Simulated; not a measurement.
BH2Cl3: several calculations on one system

Part 1: Relaxation

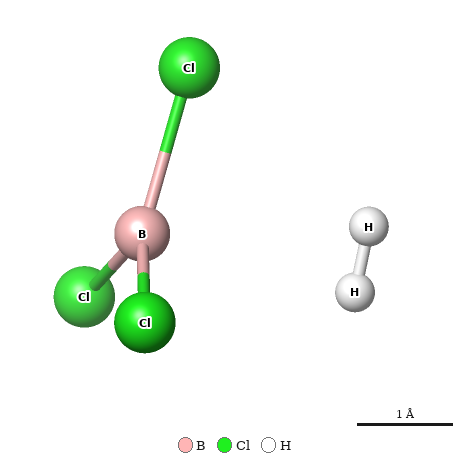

This is the input geometry for a relaxation of BH₂Cl₃. The picture is a ball-and-stick view, seen from a free direction.

The run was meant to prepare an end point of a later path (reaction) calculation, from a guessed geometry; whether the relaxed structure still is that end point isn't judged here.

Level of theory: RKS PBE0-D4/def2-SVP.

Input file:
```yaml
crystal:
  periodic: [false, false, false]
  atoms:
    - { symbol: B, position_ang: [-0.00098, 0.281397, 0.082947] }
    - { symbol: Cl, position_ang: [-0.005381, 0.627046, 1.866325] }
    - { symbol: Cl, position_ang: [1.513556, 0.212748, -0.766582] }
    - { symbol: Cl, position_ang: [-1.515561, 0.150587, -0.757628] }
    - { symbol: H, position_ang: [0.104374, -2.071703, 0.539017] }
    - { symbol: H, position_ang: [0.021791, -1.870676, 1.222221] }
basis:
  gaussian: { orbitals: def2-SVP }
hamiltonian:
  xc: pbe0
  dispersion: d4
relax:
  f_tol: 0.03
  max_steps: 50
```

Command:
```bash
dft run input.yaml --threads 1 --pin off --max-ram 2048MiB --backend cpu --events-out ev --progress --plain --runs-dir out
```

Q: Predict the outcome.

A: H5 moves most after the best rigid fit: 0.54 Å. Largest moves by element: H 0.54 Å, Cl 0.35 Å, B 0.28 Å. Among the contacts that change: B1–Cl2 1.817 → 1.743 Å, H5–H6 0.717 → 0.760 Å. Over 7 accepted moves (9 points after the start) the energy falls by 5.12 kcal/mol. The largest force component goes from 1.7 to 0.02 eV/Å. The line search rejected the trial steps at points 2, 7 of the run, counted from 0. The forces were under the threshold at step 6 (counted from 0), but the run went on from there. Cost: 28 s on 1 thread of Arm Neoverse V2 (shared host), peak memory 0.15 GiB.

The structure at the end:

```xyz
6

B    -0.0100    0.5608    0.0538
Cl   -0.0167    0.9530    1.7516
Cl    1.5014    0.3994   -0.7944
Cl   -1.5156    0.3416   -0.7922
H     0.1104   -2.6015    0.6313
H     0.0483   -2.3239    1.3362
```

The end point in the same view:

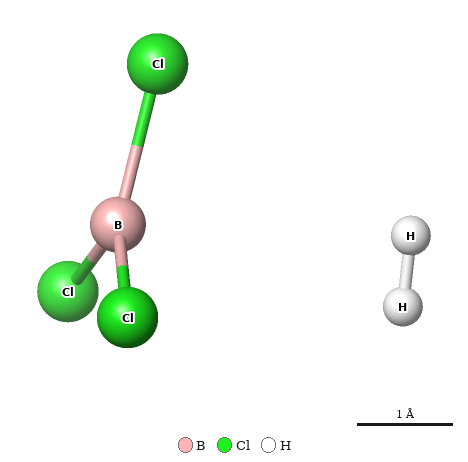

Limits of the set-up: the start holds two separate molecules, 2.4 Å apart at their closest, whose relative position is a soft coordinate.

Part 2: Relaxation

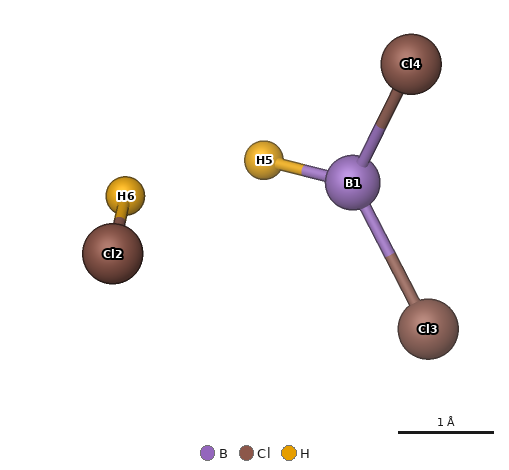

BH2Cl3, before the relaxation. A ball-and-stick model, seen at a tilt.

The run was meant to prepare an end point of a later path (reaction) calculation, from a guessed geometry; whether the relaxed structure still is that end point isn't judged here.

These are results of RKS PBE0-D4/def2-SVP, not measurements.

Input
```yaml
crystal:
  periodic: [false, false, false]
  atoms:
    - { symbol: B, position_ang: [0.034558, -0.493366, -0.471422] }
    - { symbol: Cl, position_ang: [0.037713, 0.033871, 2.546957] }
    - { symbol: Cl, position_ang: [1.52606, 0.259129, -0.961714] }
    - { symbol: Cl, position_ang: [-1.506503, 0.198604, -0.874278] }
    - { symbol: H, position_ang: [0.075454, -1.557438, 0.071138] }
    - { symbol: H, position_ang: [-0.049482, -1.111401, 1.87562] }
basis:
  gaussian: { orbitals: def2-SVP }
hamiltonian:
  xc: pbe0
  dispersion: d4
relax:
  f_tol: 0.03
  max_steps: 50
```

Launched with:
```bash
dft run input.yaml --threads 1 --pin off --max-ram 2048MiB --backend cpu --events-out ev --progress --plain --runs-dir out
```

Q: What does the optimiser find from here?

A: The atom that moves furthest after the best rigid fit is H6 (0.73 Å). Largest moves by element: H 0.73 Å, B 0.19 Å, Cl 0.12 Å. Near-neighbour distances that change, for instance: Cl2–H6 1.330 → 1.286 Å, B1–H5 1.195 → 1.200 Å. After 9 accepted moves (11 points after the start) the energy has fallen by 8.03 kJ/mol. Largest force component: 1 eV/Å at the start, 0.015 eV/Å at the end. The line search rejected the trial steps at points 2, 8 of the run, counted from 0. The run took 34 s on 1 thread of Arm Neoverse V2 (shared host), peak memory 0.15 GiB.

Step by step:

```
step  E − E(0), kJ/mol  largest force component, eV/Å      note
   0              0.00                         1.0361          
   1             -2.89                         0.5456          
   2              2.72                         1.1451  rejected
   3             -4.79                         0.4290          
   4             -6.33                         0.2638          
   5             -7.16                         0.1941          
   6             -7.48                         0.2288          
   7             -7.70                         0.1914          
   8             -4.23                         1.3764  rejected
   9             -7.86                         0.1435          
  10             -7.87                         0.2879          
  11             -8.03                         0.0154
```

The structure at the end:

```xyz
6

B     0.0484   -0.4925   -0.6570
Cl    0.0917    0.0548    2.5085
Cl    1.5227    0.3479   -1.0438
Cl   -1.4979    0.2443   -0.9699
H     0.0966   -1.6185   -0.2447
H    -0.1436   -1.2068    2.5932
```

After the run, drawn alike:

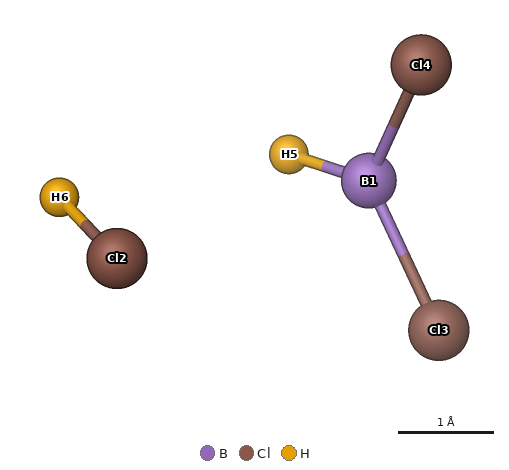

Part 3: Path

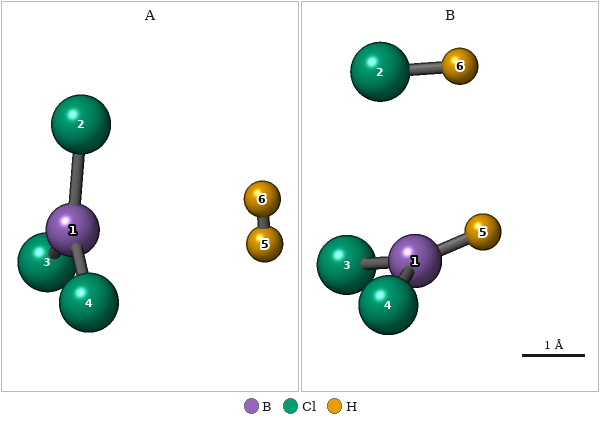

The two relaxed end points of a path for BH$_{2}$Cl$_{3}$, made up at the start of BCl$_{3}$ and H₂. The picture is a ball-and-stick view, seen from a free direction.

Method: RKS PBE0-D4/def2-SVP.

Set-up: 7 movable images; climbing image; force threshold 0.05 eV/Å; iteration limit 60.

Start:
```xyz
6

B    -0.0100    0.5627    0.0599
Cl   -0.0164    0.9446    1.7600
Cl    1.5013    0.4063   -0.7894
Cl   -1.5156    0.3486   -0.7873
H     0.1103   -2.6031    0.6183
H     0.0483   -2.3298    1.3248
```

End:
```xyz
6

B     0.0589   -0.4081   -0.6571
Cl    0.0543   -0.1189    2.5426
Cl    1.5031    0.5157   -0.9575
Cl   -1.5119    0.2932   -0.9271
H     0.1467   -1.5613   -0.3368
H    -0.1332   -1.3911    2.5222
```

### What barrier does the band find between them, and by what path?

Forward barrier 1.41 eV, backward barrier 0.80 eV, with image 4 at the top; the reaction energy is +0.60 eV. Breaking: B1–Cl2 (1.74 → 2.10 at the top → 3.21 Å), H5–H6 (0.76 → 1.08 at the top → 2.88 Å). Forming: B1–H5 (3.22 → 1.30 at the top → 1.20 Å), Cl2–H6 (3.30 → 1.53 at the top → 1.29 Å). The band converged in 48 iterations, with a climbing image at the top. At the top, the vibrational analysis gives one imaginary mode (811i cm⁻¹), as a transition state must have.

Energies of the converged images:

```csv
image,path (Å),E (eV)
0,0.00,0.000
1,0.56,0.033
2,1.11,0.228
3,1.67,0.744
4,2.23,1.409
5,2.71,0.951
6,3.19,0.673
7,3.68,0.618
8,4.16,0.604
```

The geometry at the top of the path:

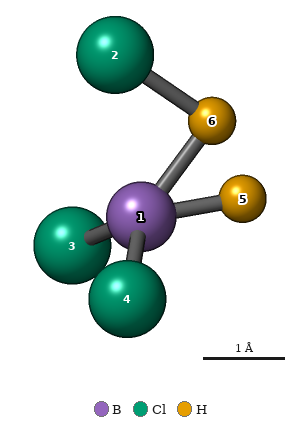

Limits of the set-up: the start holds two separate molecules, 3.2 Å apart at their closest, whose relative position is a soft coordinate.
